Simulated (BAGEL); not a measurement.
# CH3FOS (SMILES O=[SH]CF): B3LYP/def2-SVPD (density fitting with qzvpp-jkfit)

Aim: the energy change on altering one bond length of CH3FOS at B3LYP/def2-SVPD (density fitting with qzvpp-jkfit), from 2 runs. 

The results are computed with BAGEL 1.2.2.

2 further runs of the same task are left out: 1 that didn't finish, 1 set aside as unsound or not needed. Runs told in other sessions of the task aren't counted.

### Step 1. Starting point

CH3FOS: 7 atoms, total charge 0, spin state singlet. As SMILES, `O=[SH]CF`. The shape is that of a GFN2-xTB optimisation. This is one conformer, not always the lowest.

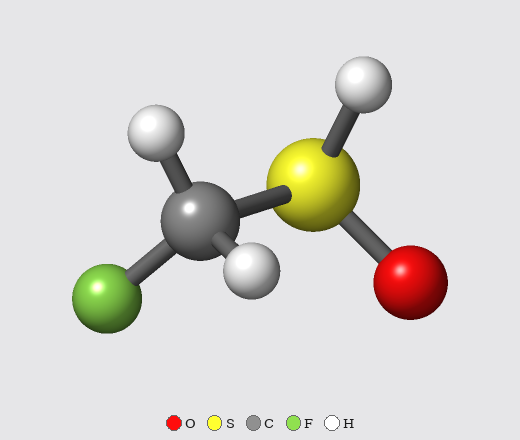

The structure, seen from a chosen angle (oxygen red, sulfur yellow, carbon grey, fluorine green, hydrogen white).

### Step 2. A single-point energy at B3LYP/def2-SVPD (density fitting with qzvpp-jkfit)

job.json

```json
{ "bagel": [

{
  "title": "molecule",
  "basis": "def2-svpd.json",
  "df_basis": "qzvpp-jkfit",
  "angstrom": "true",
  "geometry": [
    { "atom": "O", "xyz": [      -1.695160,      -0.503800,      -1.016040 ] },
    { "atom": "S", "xyz": [      -1.156090,       0.355800,       0.022880 ] },
    { "atom": "C", "xyz": [       0.623450,      -0.196970,       0.316460 ] },
    { "atom": "F", "xyz": [       0.628630,      -1.156330,       1.278890 ] },
    { "atom": "H", "xyz": [      -0.634220,       1.482230,      -0.676970 ] },
    { "atom": "H", "xyz": [       1.021130,      -0.628730,      -0.604340 ] },
    { "atom": "H", "xyz": [       1.212260,       0.647790,       0.679130 ] }
  ]
},

{
  "title": "ks",
  "xc_func": "b3lyp"
},

{
  "title": "print",
  "file": "orbitals.molden",
  "orbitals": "true"
}

]}
```

The basis set def2-SVPD is read from a file made from the Basis Set Exchange's data (not shown).

Launch:

```console
$ BAGEL_NUM_THREADS=1 BAGEL job.json > job.out
```

Output:

```text
* using 1 threads per process

  ===============================================================
  ===============================================================

  *** Geometry ***

  { "atom" : "O", "xyz" : [     -3.203388,     -0.952044,     -1.920037 ] },
  { "atom" : "S", "xyz" : [     -2.184693,      0.672365,      0.043237 ] },
  { "atom" : "C", "xyz" : [      1.178150,     -0.372219,      0.598023 ] },
  { "atom" : "F", "xyz" : [      1.187939,     -2.185147,      2.416752 ] },
  { "atom" : "H", "xyz" : [     -1.198502,      2.801009,     -1.279288 ] },
  { "atom" : "H", "xyz" : [      1.929656,     -1.188128,     -1.142037 ] },
  { "atom" : "H", "xyz" : [      2.290839,      1.224146,      1.283370 ] },

  Number of auxiliary basis functions:      411

  Since a DF basis is specified, we compute 2- and 3-index integrals:
    o Being stored without compression. Storage requirement is 0.045 GB

  Number of basis functions:      117
  Number of electrons      :       42

    * METHOD: MOLECULE                             0.20

  *** Kohn-Sham DFT ***

    * Removing 12229 points whose weight is below 1.00e-10
    * Grid points: 92113

  === Nuclear Repulsion ===
   175.5805982048

       - DIIS with orbital gradients will be used.

  === KS iteration (b3lyp / def2-svpd.json) ===
      0       -585.10626789          0.09689945           0.49
      1       -553.63710400          0.18003456           0.47
      2       -579.35959476          0.14483832           0.47
      3       -603.38297603          0.10395494           0.47
      4       -606.23994851          0.09029781           0.47
      5       -612.15353684          0.02918022           0.46
      6       -612.53216219          0.02185911           0.47
      7       -612.78345411          0.00907423           0.48
      8       -612.82911288          0.00390734           0.48
      9       -612.83723404          0.00164732           0.47
     10       -612.83866984          0.00021781           0.48
     11       -612.83870077          0.00008172           0.47
     12       -612.83870422          0.00003106           0.47
     13       -612.83870459          0.00001996           0.47
     14       -612.83870476          0.00001221           0.47
     15       -612.83870485          0.00000100           0.48
     16       -612.83870485          0.00000079           0.47
     17       -612.83870485          0.00000020           0.48
     18       -612.83870485          0.00000011           0.48
     19       -612.83870485          0.00000005           0.48
     20       -612.83870485          0.00000002           0.48
     21       -612.83870485          0.00000001           0.48
    * SCF iteration converged.

    * Permanent dipole moment:
           (   -0.897060,    -1.093445,    -0.224118) a.u.

    * METHOD: KS                                  10.99

    * METHOD: PRINT                                0.03

  ===============================================================
```

Run time: 11 s. Hardware: 1 thread of Arm Neoverse V1, shared host; peak memory 0.49 GiB.

### Step 3. The distorted shape at the same level

dft.json

```json
{ "bagel" : [

{
  "title" : "molecule",
  "basis" : "def2-svpd.json",
  "df_basis" : "qzvpp-jkfit",
  "angstrom" : "true",
  "geometry" : [
    { "atom" : "O", "xyz" : [   -1.776013,   -0.632727,   -1.171863 ] },
    { "atom" : "S", "xyz" : [   -1.156090,    0.355800,    0.022880 ] },
    { "atom" : "C", "xyz" : [    0.623450,   -0.196970,    0.316460 ] },
    { "atom" : "F", "xyz" : [    0.628630,   -1.156330,    1.278890 ] },
    { "atom" : "H", "xyz" : [   -0.634220,    1.482230,   -0.676970 ] },
    { "atom" : "H", "xyz" : [    1.021130,   -0.628730,   -0.604340 ] },
    { "atom" : "H", "xyz" : [    1.212260,    0.647790,    0.679130 ] }
  ]
},
{ "title" : "ks", "xc_func" : "b3lyp" },
{ "title" : "print", "file" : "orbitals.molden", "orbitals" : "true" }

]}
```

The basis set def2-SVPD is read from a file made from the Basis Set Exchange's data (not shown).

Launch:

```console
$ BAGEL_NUM_THREADS=1 BAGEL dft.json > dft.out
```

Output:

```text
* using 1 threads per process

  ===============================================================
  ===============================================================

  *** Geometry ***

  { "atom" : "O", "xyz" : [     -3.356178,     -1.195681,     -2.214500 ] },
  { "atom" : "S", "xyz" : [     -2.184693,      0.672365,      0.043237 ] },
  { "atom" : "C", "xyz" : [      1.178150,     -0.372219,      0.598023 ] },
  { "atom" : "F", "xyz" : [      1.187939,     -2.185147,      2.416752 ] },
  { "atom" : "H", "xyz" : [     -1.198502,      2.801009,     -1.279288 ] },
  { "atom" : "H", "xyz" : [      1.929656,     -1.188128,     -1.142037 ] },
  { "atom" : "H", "xyz" : [      2.290839,      1.224146,      1.283370 ] },

  Number of auxiliary basis functions:      411

  Since a DF basis is specified, we compute 2- and 3-index integrals:
    o Being stored without compression. Storage requirement is 0.045 GB

  Number of basis functions:      117
  Number of electrons      :       42

    * METHOD: MOLECULE                             0.20

  *** Kohn-Sham DFT ***

    * Removing 11947 points whose weight is below 1.00e-10
    * Grid points: 92395

  === Nuclear Repulsion ===
   168.2332411604

       - DIIS with orbital gradients will be used.

  === KS iteration (b3lyp / def2-svpd.json) ===
      0       -587.86642692          0.09846788           0.48
      1       -564.15082085          0.16984011           0.47
      2       -589.96832650          0.11367372           0.48
      3       -599.62699267          0.11061812           0.48
      4       -609.82818807          0.06041557           0.49
      5       -612.65797405          0.01528299           0.49
      6       -612.72863648          0.01283779           0.49
      7       -612.82506209          0.00227344           0.48
      8       -612.82524181          0.00220435           0.49
      9       -612.82808266          0.00068832           0.48
     10       -612.82839470          0.00010420           0.48
     11       -612.82840064          0.00002497           0.48
     12       -612.82840089          0.00001615           0.47
     13       -612.82840105          0.00000433           0.48
     14       -612.82840106          0.00000098           0.48
     15       -612.82840106          0.00000039           0.48
     16       -612.82840106          0.00000009           0.48
     17       -612.82840106          0.00000004           0.48
     18       -612.82840106          0.00000005           0.48
     19       -612.82840106          0.00000001           0.48
     20       -612.82840106          0.00000001           0.48
    * SCF iteration converged.

    * Permanent dipole moment:
           (   -1.190595,    -1.327769,    -0.476875) a.u.

    * METHOD: KS                                  10.63

    * METHOD: PRINT                                0.03

  ===============================================================
```

Wall time 11 s (1 thread of Arm Neoverse V1, shared host); peak memory 0.49 GiB.

### Step 4. What came out

Level: B3LYP/def2-SVPD (density fitting with qzvpp-jkfit).

```
                                                         quantity          value
                                        first shape: total energy  -612.83870 Eh
                                       first shape: dipole moment         3.64 D
                                         first shape: HOMO energy       -7.36 eV
                                         first shape: LUMO energy       -0.91 eV
                                       first shape: HOMO–LUMO gap        6.44 eV
                                    distorted shape: total energy  -612.82840 Eh
                                   distorted shape: dipole moment         4.69 D
                                     distorted shape: HOMO energy       -7.19 eV
                                     distorted shape: LUMO energy       -1.33 eV
                                   distorted shape: HOMO–LUMO gap        5.85 eV
energy change with the O1–S2 bond stretched from 1.452 to 1.670 Å       0.280 eV
```

What this shows: With the O1–S2 bond stretched from 1.452 to 1.670 Å the energy rises by 0.28 eV (27.1 kJ/mol). The first shape isn't relaxed at this level, so the change isn't measured from a minimum.
